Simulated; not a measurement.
**Molecular dynamics of AlH2F (part 1 of 3)**

System: AlH2F.
Method: RHF/def2-TZVP.

It belongs to a series of runs on one base structure; here: dynamics from the highest image of the converged band.

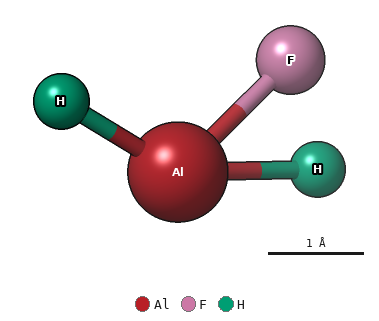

Figure 1. The input geometry (ball-and-stick view, seen at a tilt). Sticks mark near contacts. Bond lengths as drawn: Al–F 1.85 Å and Al–H 1.59 to 1.72 Å.

Results in brief:

| quantity | value |
| --- | --- |
| outcome | finished |
| mean temperature over the second half | 8158 K |
| trajectory | 200 steps, 100 fs |
| ensemble | nve |
| temperature in the input | 300.0 K |
| time step | 0.5 fs |
| potential energy (last step) | −9322.0232 eV |
| mean-field energy (last step) | −9322.0232 eV |
| largest force (length of the vector) (last step) | 3.092 eV/Å |
| hardware | 2 threads of Intel Xeon (Granite Rapids), 32 GiB of memory available, shared host |
| wall time | 29 s (CPU time 51 s) |
| peak memory | 0.13 GiB |

Remarks:

So short a trajectory is not equilibrated.

The input:
```yaml
crystal:
  periodic: [false, false, false]
  atoms:
    - { symbol: Al, position_ang: [0.248415, 0.0, -0.401509] }
    - { symbol: F, position_ang: [0.954238, 0.0, 1.307252] }
    - { symbol: H, position_ang: [1.752297, 0.0, 0.425629] }
    - { symbol: H, position_ang: [-1.342848, 0.0, -0.400572] }
basis:
  gaussian: { orbitals: def2-TZVP }
hamiltonian:
  xc: hf
md:
  timestep: 0.5
  n_steps: 200
  ensemble: nve
  temperature: 300.0
  initial_velocities: maxwell_boltzmann
  seed: 8735
```

Launch command:
```bash
dft run input.yaml --threads 2 --pin off --max-ram 3072MiB --backend cpu --events-out ev --progress --plain --runs-dir out
```

What the program printed:
```
Engine: dft, x86_64-unknown-linux-gnu
Functional definition: HF
  exchange = exact_x
  correlation = 0
602 factors; their error is unknown
mean field evaluation 1: about -9317.4418 eV, gradient 2.8e1 eV
mean field evaluation 2: about -9318.3422 eV, gradient 2.4e1 eV
mean field evaluation 4: about -9319.1429 eV, gradient 4.9e-1 eV
mean field evaluation 8: about -9319.2581 eV, gradient 2.7e-1 eV
mean field -9319.25825652 eV, -342.4764241069 hartree, gradient 1.1e-5 eV, S^2 0.000000; 0 other end points of the search recorded, 0 dependent functions left out
the calculation of the forces begins
reference -9319.25825652 eV, -342.4764241069 hartree; 12, 12 occupied and 68, 68 virtual orbitals, 602 factors
md step     0: t =     0.00 fs  T =   300.0 K  F+E_penalty+E_count = -9319.25825652 eV  E_kin = 0.077556 eV  conserved = -9319.18070052 eV  (34 SCF iters)
these checks for a lower state are left out or cut short: starts, cluster_reference, orbital_swaps, neighbouring_geometries, increment
602 factors; their error is unknown
mean field evaluation 16: about -9319.1462 eV, gradient 2.0e-3 eV
mean field -9319.25878939 eV, -342.4764436894 hartree, gradient 1.4e-5 eV, S^2 0.000000; 0 other end points of the search recorded, 0 dependent functions left out
the calculation of the forces begins
reference -9319.25878939 eV, -342.4764436894 hartree; 12, 12 occupied and 68, 68 virtual orbitals, 602 factors
md step     1: t =     0.50 fs  T =   302.1 K  F+E_penalty+E_count = -9319.25878939 eV  E_kin = 0.078098 eV  conserved = -9319.18069164 eV  (30 SCF iters)
[... from here on the SCF iterations and repeated set-up lines of each step are left out, up to the last step ...]
md step     2: t =     1.00 fs  T =   309.1 K  F+E_penalty+E_count = -9319.26057047 eV  E_kin = 0.079903 eV  conserved = -9319.18066787 eV  (30 SCF iters)
md step     3: t =     1.50 fs  T =   322.4 K  F+E_penalty+E_count = -9319.26397403 eV  E_kin = 0.083347 eV  conserved = -9319.18062660 eV  (31 SCF iters)
md step     4: t =     2.00 fs  T =   344.6 K  F+E_penalty+E_count = -9319.26965820 eV  E_kin = 0.089094 eV  conserved = -9319.18056370 eV  (31 SCF iters)
md step     5: t =     2.50 fs  T =   379.7 K  F+E_penalty+E_count = -9319.27863260 eV  E_kin = 0.098159 eV  conserved = -9319.18047340 eV  (30 SCF iters)
md step     6: t =     3.00 fs  T =   433.3 K  F+E_penalty+E_count = -9319.29235438 eV  E_kin = 0.112006 eV  conserved = -9319.18034832 eV  (30 SCF iters)
md step     7: t =     3.50 fs  T =   513.2 K  F+E_penalty+E_count = -9319.31285253 eV  E_kin = 0.132672 eV  conserved = -9319.18018026 eV  (30 SCF iters)
md step     8: t =     4.00 fs  T =   630.2 K  F+E_penalty+E_count = -9319.34287051 eV  E_kin = 0.162908 eV  conserved = -9319.17996233 eV  (31 SCF iters)
md step     9: t =     4.50 fs  T =   798.0 K  F+E_penalty+E_count = -9319.38599783 eV  E_kin = 0.206305 eV  conserved = -9319.17969304 eV  (30 SCF iters)
md step    10: t =     5.00 fs  T =  1034.1 K  F+E_penalty+E_count = -9319.44672944 eV  E_kin = 0.267346 eV  conserved = -9319.17938333 eV  (29 SCF iters)
md step    11: t =     5.50 fs  T =  1358.8 K  F+E_penalty+E_count = -9319.53035161 eV  E_kin = 0.351286 eV  conserved = -9319.17906533 eV  (30 SCF iters)
md step    12: t =     6.00 fs  T =  1793.8 K  F+E_penalty+E_count = -9319.64252377 eV  E_kin = 0.463725 eV  conserved = -9319.17879901 eV  (29 SCF iters)
md step    13: t =     6.50 fs  T =  2358.7 K  F+E_penalty+E_count = -9319.78845227 eV  E_kin = 0.609784 eV  conserved = -9319.17866873 eV  (30 SCF iters)
md step    14: t =     7.00 fs  T =  3067.2 K  F+E_penalty+E_count = -9319.97168604 eV  E_kin = 0.792923 eV  conserved = -9319.17876314 eV  (29 SCF iters)
md step    15: t =     7.50 fs  T =  3921.0 K  F+E_penalty+E_count = -9320.19280048 eV  E_kin = 1.013662 eV  conserved = -9319.17913897 eV  (29 SCF iters)
md step    16: t =     8.00 fs  T =  4907.4 K  F+E_penalty+E_count = -9320.44845900 eV  E_kin = 1.268671 eV  conserved = -9319.17978836 eV  (29 SCF iters)
md step    17: t =     8.50 fs  T =  5998.3 K  F+E_penalty+E_count = -9320.73132507 eV  E_kin = 1.550692 eV  conserved = -9319.18063346 eV  (28 SCF iters)
md step    18: t =     9.00 fs  T =  7153.8 K  F+E_penalty+E_count = -9321.03095681 eV  E_kin = 1.849400 eV  conserved = -9319.18155653 eV  (28 SCF iters)
md step    19: t =     9.50 fs  T =  8327.8 K  F+E_penalty+E_count = -9321.33534528 eV  E_kin = 2.152900 eV  conserved = -9319.18244500 eV  (28 SCF iters)
md step    20: t =    10.00 fs  T =  9474.3 K  F+E_penalty+E_count = -9321.63251096 eV  E_kin = 2.449288 eV  conserved = -9319.18322330 eV  (28 SCF iters)
md step    21: t =    10.50 fs  T = 10551.8 K  F+E_penalty+E_count = -9321.91169652 eV  E_kin = 2.727840 eV  conserved = -9319.18385639 eV  (27 SCF iters)
md step    22: t =    11.00 fs  T = 11526.0 K  F+E_penalty+E_count = -9322.16403188 eV  E_kin = 2.979696 eV  conserved = -9319.18433548 eV  (26 SCF iters)
md step    23: t =    11.50 fs  T = 12370.9 K  F+E_penalty+E_count = -9322.38279141 eV  E_kin = 3.198125 eV  conserved = -9319.18466673 eV  (50 SCF iters)
md step    24: t =    12.00 fs  T = 13068.7 K  F+E_penalty+E_count = -9322.56338526 eV  E_kin = 3.378521 eV  conserved = -9319.18486427 eV  (27 SCF iters)
md step    25: t =    12.50 fs  T = 13609.2 K  F+E_penalty+E_count = -9322.70319050 eV  E_kin = 3.518247 eV  conserved = -9319.18494356 eV  (26 SCF iters)
md step    26: t =    13.00 fs  T = 13988.9 K  F+E_penalty+E_count = -9322.80132220 eV  E_kin = 3.616405 eV  conserved = -9319.18491692 eV  (26 SCF iters)
md step    27: t =    13.50 fs  T = 14210.2 K  F+E_penalty+E_count = -9322.85841012 eV  E_kin = 3.673614 eV  conserved = -9319.18479588 eV  (26 SCF iters)
md step    28: t =    14.00 fs  T = 14280.4 K  F+E_penalty+E_count = -9322.87637469 eV  E_kin = 3.691779 eV  conserved = -9319.18459570 eV  (26 SCF iters)
md step    29: t =    14.50 fs  T = 14211.0 K  F+E_penalty+E_count = -9322.85816735 eV  E_kin = 3.673831 eV  conserved = -9319.18433616 eV  (26 SCF iters)
md step    30: t =    15.00 fs  T = 14016.1 K  F+E_penalty+E_count = -9322.80747233 eV  E_kin = 3.623433 eV  conserved = -9319.18403934 eV  (25 SCF iters)
md step    31: t =    15.50 fs  T = 13711.4 K  F+E_penalty+E_count = -9322.72840087 eV  E_kin = 3.544675 eV  conserved = -9319.18372558 eV  (25 SCF iters)
md step    32: t =    16.00 fs  T = 13313.5 K  F+E_penalty+E_count = -9322.62522131 eV  E_kin = 3.441810 eV  conserved = -9319.18341123 eV  (26 SCF iters)
md step    33: t =    16.50 fs  T = 12838.6 K  F+E_penalty+E_count = -9322.50215292 eV  E_kin = 3.319045 eV  conserved = -9319.18310755 eV  (26 SCF iters)
md step    34: t =    17.00 fs  T = 12302.4 K  F+E_penalty+E_count = -9322.36323212 eV  E_kin = 3.180411 eV  conserved = -9319.18282091 eV  (26 SCF iters)
md step    35: t =    17.50 fs  T = 11719.4 K  F+E_penalty+E_count = -9322.21224349 eV  E_kin = 3.029690 eV  conserved = -9319.18255398 eV  (26 SCF iters)
md step    36: t =    18.00 fs  T = 11103.2 K  F+E_penalty+E_count = -9322.05269946 eV  E_kin = 2.870393 eV  conserved = -9319.18230679 eV  (26 SCF iters)
md step    37: t =    18.50 fs  T = 10466.4 K  F+E_penalty+E_count = -9321.88785280 eV  E_kin = 2.705775 eV  conserved = -9319.18207763 eV  (26 SCF iters)
md step    38: t =    19.00 fs  T =  9820.8 K  F+E_penalty+E_count = -9321.72072799 eV  E_kin = 2.538864 eV  conserved = -9319.18186433 eV  (26 SCF iters)
md step    39: t =    19.50 fs  T =  9177.2 K  F+E_penalty+E_count = -9321.55415840 eV  E_kin = 2.372494 eV  conserved = -9319.18166457 eV  (26 SCF iters)
md step    40: t =    20.00 fs  T =  8546.1 K  F+E_penalty+E_count = -9321.39082110 eV  E_kin = 2.209345 eV  conserved = -9319.18147657 eV  (26 SCF iters)
md step    41: t =    20.50 fs  T =  7937.3 K  F+E_penalty+E_count = -9321.23326190 eV  E_kin = 2.051962 eV  conserved = -9319.18129951 eV  (26 SCF iters)
md step    42: t =    21.00 fs  T =  7360.3 K  F+E_penalty+E_count = -9321.08390654 eV  E_kin = 1.902773 eV  conserved = -9319.18113341 eV  (25 SCF iters)
md step    43: t =    21.50 fs  T =  6823.8 K  F+E_penalty+E_count = -9320.94505795 eV  E_kin = 1.764079 eV  conserved = -9319.18097923 eV  (26 SCF iters)
md step    44: t =    22.00 fs  T =  6336.2 K  F+E_penalty+E_count = -9320.81888103 eV  E_kin = 1.638043 eV  conserved = -9319.18083818 eV  (27 SCF iters)
md step    45: t =    22.50 fs  T =  5905.4 K  F+E_penalty+E_count = -9320.70738163 eV  E_kin = 1.526670 eV  conserved = -9319.18071167 eV  (27 SCF iters)
md step    46: t =    23.00 fs  T =  5538.4 K  F+E_penalty+E_count = -9320.61238482 eV  E_kin = 1.431784 eV  conserved = -9319.18060063 eV  (28 SCF iters)
md step    47: t =    23.50 fs  T =  5241.4 K  F+E_penalty+E_count = -9320.53551946 eV  E_kin = 1.355014 eV  conserved = -9319.18050538 eV  (28 SCF iters)
md step    48: t =    24.00 fs  T =  5020.1 K  F+E_penalty+E_count = -9320.47821160 eV  E_kin = 1.297786 eV  conserved = -9319.18042573 eV  (27 SCF iters)
md step    49: t =    24.50 fs  T =  4879.0 K  F+E_penalty+E_count = -9320.44168377 eV  E_kin = 1.261322 eV  conserved = -9319.18036180 eV  (27 SCF iters)
md step    50: t =    25.00 fs  T =  4822.2 K  F+E_penalty+E_count = -9320.42694935 eV  E_kin = 1.246634 eV  conserved = -9319.18031511 eV  (27 SCF iters)
md step    51: t =    25.50 fs  T =  4852.6 K  F+E_penalty+E_count = -9320.43478536 eV  E_kin = 1.254495 eV  conserved = -9319.18029009 eV  (27 SCF iters)
md step    52: t =    26.00 fs  T =  4972.0 K  F+E_penalty+E_count = -9320.46566321 eV  E_kin = 1.285368 eV  conserved = -9319.18029551 eV  (27 SCF iters)
md step    53: t =    26.50 fs  T =  5180.5 K  F+E_penalty+E_count = -9320.51962022 eV  E_kin = 1.339275 eV  conserved = -9319.18034512 eV  (27 SCF iters)
md step    54: t =    27.00 fs  T =  5475.8 K  F+E_penalty+E_count = -9320.59606296 eV  E_kin = 1.415605 eV  conserved = -9319.18045775 eV  (27 SCF iters)
md step    55: t =    27.50 fs  T =  5851.9 K  F+E_penalty+E_count = -9320.69350325 eV  E_kin = 1.512846 eV  conserved = -9319.18065751 eV  (27 SCF iters)
md step    56: t =    28.00 fs  T =  6298.4 K  F+E_penalty+E_count = -9320.80922823 eV  E_kin = 1.628254 eV  conserved = -9319.18097394 eV  (28 SCF iters)
md step    57: t =    28.50 fs  T =  6798.1 K  F+E_penalty+E_count = -9320.93889919 eV  E_kin = 1.757454 eV  conserved = -9319.18144480 eV  (27 SCF iters)
md step    58: t =    29.00 fs  T =  7326.0 K  F+E_penalty+E_count = -9321.07604960 eV  E_kin = 1.893930 eV  conserved = -9319.18211981 eV  (27 SCF iters)
md step    59: t =    29.50 fs  T =  7846.1 K  F+E_penalty+E_count = -9321.21144451 eV  E_kin = 2.028382 eV  conserved = -9319.18306203 eV  (27 SCF iters)
md step    60: t =    30.00 fs  T =  8308.7 K  F+E_penalty+E_count = -9321.33231066 eV  E_kin = 2.147972 eV  conserved = -9319.18433841 eV  (27 SCF iters)
md step    61: t =    30.50 fs  T =  8647.9 K  F+E_penalty+E_count = -9321.42162940 eV  E_kin = 2.235648 eV  conserved = -9319.18598161 eV  (51 SCF iters)
md step    62: t =    31.00 fs  T =  8781.6 K  F+E_penalty+E_count = -9321.45811681 eV  E_kin = 2.270217 eV  conserved = -9319.18789958 eV  (28 SCF iters)
md step    63: t =    31.50 fs  T =  8620.5 K  F+E_penalty+E_count = -9321.41827411 eV  E_kin = 2.228562 eV  conserved = -9319.18971162 eV  (28 SCF iters)
md step    64: t =    32.00 fs  T =  8093.2 K  F+E_penalty+E_count = -9321.28282193 eV  E_kin = 2.092262 eV  conserved = -9319.19055957 eV  (28 SCF iters)
md step    65: t =    32.50 fs  T =  7197.2 K  F+E_penalty+E_count = -9321.04977393 eV  E_kin = 1.860618 eV  conserved = -9319.18915572 eV  (28 SCF iters)
md step    66: t =    33.00 fs  T =  6064.2 K  F+E_penalty+E_count = -9320.75230486 eV  E_kin = 1.567716 eV  conserved = -9319.18458934 eV  (29 SCF iters)
md step    67: t =    33.50 fs  T =  4993.0 K  F+E_penalty+E_count = -9320.46875230 eV  E_kin = 1.290789 eV  conserved = -9319.17796312 eV  (29 SCF iters)
md step    68: t =    34.00 fs  T =  4369.1 K  F+E_penalty+E_count = -9320.30259313 eV  E_kin = 1.129495 eV  conserved = -9319.17309853 eV  (29 SCF iters)
md step    69: t =    34.50 fs  T =  4458.4 K  F+E_penalty+E_count = -9320.32635558 eV  E_kin = 1.152573 eV  conserved = -9319.17378281 eV  (28 SCF iters)
md step    70: t =    35.00 fs  T =  5221.2 K  F+E_penalty+E_count = -9320.52941202 eV  E_kin = 1.349791 eV  conserved = -9319.17962099 eV  (28 SCF iters)
md step    71: t =    35.50 fs  T =  6334.4 K  F+E_penalty+E_count = -9320.82396967 eV  E_kin = 1.637559 eV  conserved = -9319.18641017 eV  (28 SCF iters)
md step    72: t =    36.00 fs  T =  7401.0 K  F+E_penalty+E_count = -9321.10382898 eV  E_kin = 1.913303 eV  conserved = -9319.19052565 eV  (27 SCF iters)
md step    73: t =    36.50 fs  T =  8148.4 K  F+E_penalty+E_count = -9321.29780452 eV  E_kin = 2.106533 eV  conserved = -9319.19127167 eV  (27 SCF iters)
md step    74: t =    37.00 fs  T =  8485.5 K  F+E_penalty+E_count = -9321.38348654 eV  E_kin = 2.193660 eV  conserved = -9319.18982622 eV  (27 SCF iters)
md step    75: t =    37.50 fs  T =  8453.0 K  F+E_penalty+E_count = -9321.37283620 eV  E_kin = 2.185269 eV  conserved = -9319.18756718 eV  (27 SCF iters)
md step    76: t =    38.00 fs  T =  8151.5 K  F+E_penalty+E_count = -9321.29268420 eV  E_kin = 2.107326 eV  conserved = -9319.18535821 eV  (27 SCF iters)
md step    77: t =    38.50 fs  T =  7689.7 K  F+E_penalty+E_count = -9321.17150584 eV  E_kin = 1.987941 eV  conserved = -9319.18356446 eV  (27 SCF iters)
md step    78: t =    39.00 fs  T =  7160.0 K  F+E_penalty+E_count = -9321.03326729 eV  E_kin = 1.851007 eV  conserved = -9319.18226042 eV  (27 SCF iters)
md step    79: t =    39.50 fs  T =  6631.2 K  F+E_penalty+E_count = -9320.89570597 eV  E_kin = 1.714310 eV  conserved = -9319.18139604 eV  (27 SCF iters)
md step    80: t =    40.00 fs  T =  6149.5 K  F+E_penalty+E_count = -9320.77066257 eV  E_kin = 1.589775 eV  conserved = -9319.18088733 eV  (27 SCF iters)
md step    81: t =    40.50 fs  T =  5742.0 K  F+E_penalty+E_count = -9320.66508090 eV  E_kin = 1.484425 eV  conserved = -9319.18065546 eV  (27 SCF iters)
md step    82: t =    41.00 fs  T =  5420.9 K  F+E_penalty+E_count = -9320.58205344 eV  E_kin = 1.401418 eV  conserved = -9319.18063551 eV  (27 SCF iters)
md step    83: t =    41.50 fs  T =  5187.1 K  F+E_penalty+E_count = -9320.52173564 eV  E_kin = 1.340964 eV  conserved = -9319.18077153 eV  (27 SCF iters)
md step    84: t =    42.00 fs  T =  5033.2 K  F+E_penalty+E_count = -9320.48217516 eV  E_kin = 1.301170 eV  conserved = -9319.18100466 eV  (27 SCF iters)
md step    85: t =    42.50 fs  T =  4947.2 K  F+E_penalty+E_count = -9320.46021249 eV  E_kin = 1.278954 eV  conserved = -9319.18125867 eV  (27 SCF iters)
md step    86: t =    43.00 fs  T =  4917.3 K  F+E_penalty+E_count = -9320.45263878 eV  E_kin = 1.271209 eV  conserved = -9319.18143012 eV  (27 SCF iters)
md step    87: t =    43.50 fs  T =  4937.0 K  F+E_penalty+E_count = -9320.45771662 eV  E_kin = 1.276321 eV  conserved = -9319.18139598 eV  (27 SCF iters)
md step    88: t =    44.00 fs  T =  5012.6 K  F+E_penalty+E_count = -9320.47690564 eV  E_kin = 1.295852 eV  conserved = -9319.18105401 eV  (27 SCF iters)
md step    89: t =    44.50 fs  T =  5167.0 K  F+E_penalty+E_count = -9320.51616784 eV  E_kin = 1.335767 eV  conserved = -9319.18040062 eV  (27 SCF iters)
```
